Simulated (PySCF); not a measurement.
# NMR shielding calculation of CH$_{5}$ClGeP (charge −1)

CH$_{5}$ClGeP, charge −1, SMILES [CH3][Ge-]([PH2])[Cl], computed with GIAO CAM-B3LYP/pcSseg-1 NMR shielding, non-relativistic, gas phase (PySCF 2.14.0).

The geometry comes from this level: GFN2-xTB, coordinate held. Figures and captions count atoms from 1; the log counts them from 0 in places.

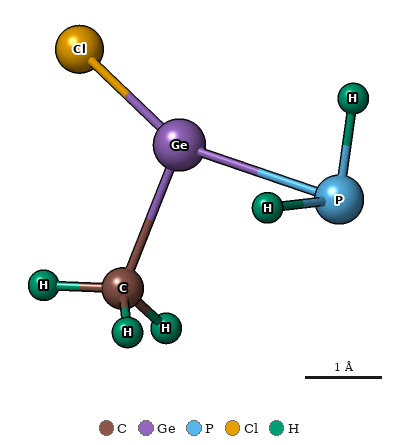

The structure (ball-and-stick view, seen at a tilt). Sticks mark near contacts.

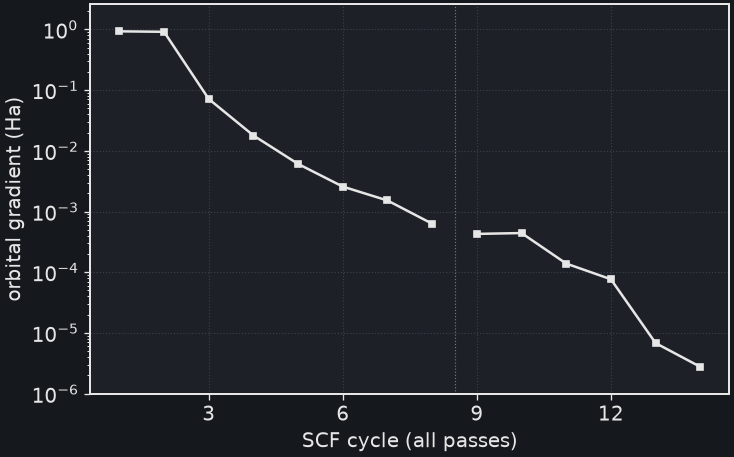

Convergence of the self-consistent field: orbital gradient against the SCF cycle. The dotted line marks the change from a coarse to the final integration grid. The first 8 cycles use a coarse grid, the final grid takes over at cycle 9, and the field converges after 14 cycles in all.

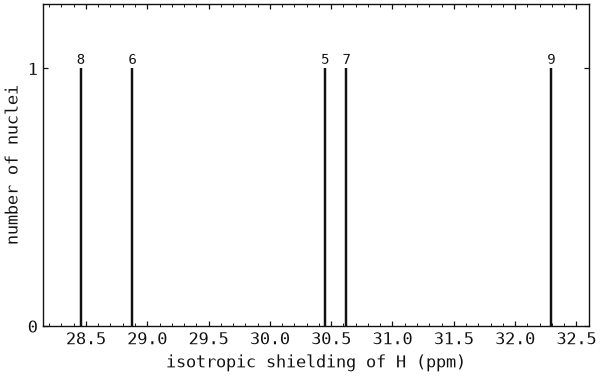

Isotropic shieldings of the hydrogen nuclei in this fixed geometry, labelled by atom number; shielding grows to the right, so chemical shift grows to the left. The least shielded is H8 (28.5 ppm), the most shielded H9 (32.3 ppm).

The input and output of the run follow.

## Input file
```
{"job": {"kind": "nmr", "xc": "CAM-B3LYP", "basis": "pcSseg-1", "every": 1, "pop": false}, "charge": -1, "multiplicity": 1}
C     -1.381177    -0.215927    -0.081594
Ge     0.330460     0.848001     0.322948
P      2.026329    -0.814263    -0.835732
Cl    -0.720348     3.085217     0.946131
H     -1.203787    -1.277481     0.089357
H     -2.203085     0.113447     0.553223
H     -1.684143    -0.089909    -1.122360
H      3.050347    -0.099668    -0.254347
H      1.848602    -1.528900     0.330419
```

The first line tells a small driver script what to run in PySCF; the rest is the geometry in Å.

Command:
```bash
OMP_NUM_THREADS=1 python <driver script> task.json out
```

## The program's output
```
coarse grid: 37688 points
cycle   1  E = -2919.4786056031  dE = -9.745e-01  |g| = 9.286e-01  |ddm| = 2.837e+00
cycle   2  E = -2919.4761298896  dE =  2.476e-03  |g| = 9.121e-01  |ddm| = 1.459e+00
cycle   3  E = -2919.5856868419  dE = -1.096e-01  |g| = 7.131e-02  |ddm| = 7.937e-01
cycle   4  E = -2919.5866457926  dE = -9.590e-04  |g| = 1.786e-02  |ddm| = 1.379e-01
cycle   5  E = -2919.5867564096  dE = -1.106e-04  |g| = 6.070e-03  |ddm| = 3.735e-02
cycle   6  E = -2919.5867909793  dE = -3.457e-05  |g| = 2.571e-03  |ddm| = 2.220e-02
cycle   7  E = -2919.5868037116  dE = -1.273e-05  |g| = 1.518e-03  |ddm| = 1.475e-02
cycle   8  E = -2919.5868099281  dE = -6.216e-06  |g| = 6.290e-04  |ddm| = 1.375e-02
final grid: 74784 points
cycle   9  E = -2919.5868201391  dE = -5.544e-07  |g| = 4.276e-04  |ddm| = 2.792e-03
cycle  10  E = -2919.5868203430  dE = -2.039e-07  |g| = 4.415e-04  |ddm| = 2.026e-03
cycle  11  E = -2919.5868204248  dE = -8.179e-08  |g| = 1.388e-04  |ddm| = 6.196e-04
cycle  12  E = -2919.5868205022  dE = -7.742e-08  |g| = 7.655e-05  |ddm| = 1.608e-03
cycle  13  E = -2919.5868205099  dE = -7.708e-09  |g| = 6.801e-06  |ddm| = 6.444e-04
cycle  14  E = -2919.5868205099  dE = -2.274e-11  |g| = 2.763e-06  |ddm| = 3.067e-05
converged SCF energy = -2919.5868205099

GIAO shielding tensors (ppm)
atom      isotropic    diamagn.    paramagn.     s11        s22        s33       span
  0 C      144.088     248.860    -104.772     88.355    164.005    179.905     91.550
  1 Ge    -233.614    2750.435   -2984.049  -2324.157    267.001   1356.314   3680.471
  2 P      312.814     967.267    -654.452    -83.143    361.515    660.071    743.214
  3 Cl     859.994    1149.378    -289.384    579.564    755.545   1244.871    665.307
  4 H       30.450      31.180      -0.729     26.675     29.760     34.915      8.240
  5 H       28.879      29.991      -1.112     26.390     29.832     30.415      4.025
  6 H       30.625      29.902       0.723     27.348     28.588     35.938      8.590
  7 H       28.458      32.511      -4.054     24.433     29.147     31.792      7.359
  8 H       32.295      32.399      -0.105     27.171     33.522     36.191      9.020
```

## Results in brief

- outcome: converged
- total energy: −2919.586821 hartree
- HOMO: −1.47 eV
- LUMO: 3.11 eV
- isotropic shielding, C: 144.1 ppm
- isotropic shielding, Ge: −233.6 ppm
- isotropic shielding, P: 312.8 ppm
- isotropic shielding, Cl: 860.0 ppm
- isotropic shielding, H: 28.5 to 32.3 ppm
- hardware: 1 CPU thread, shared host
- wall time: 16 s
- peak memory: 0.76 GiB

## Remarks

Spin–orbit coupling is left out, which matters for the heavy atoms.

Hardware used: one thread of Intel Xeon at 2.8 GHz. The machine was shared with other jobs.
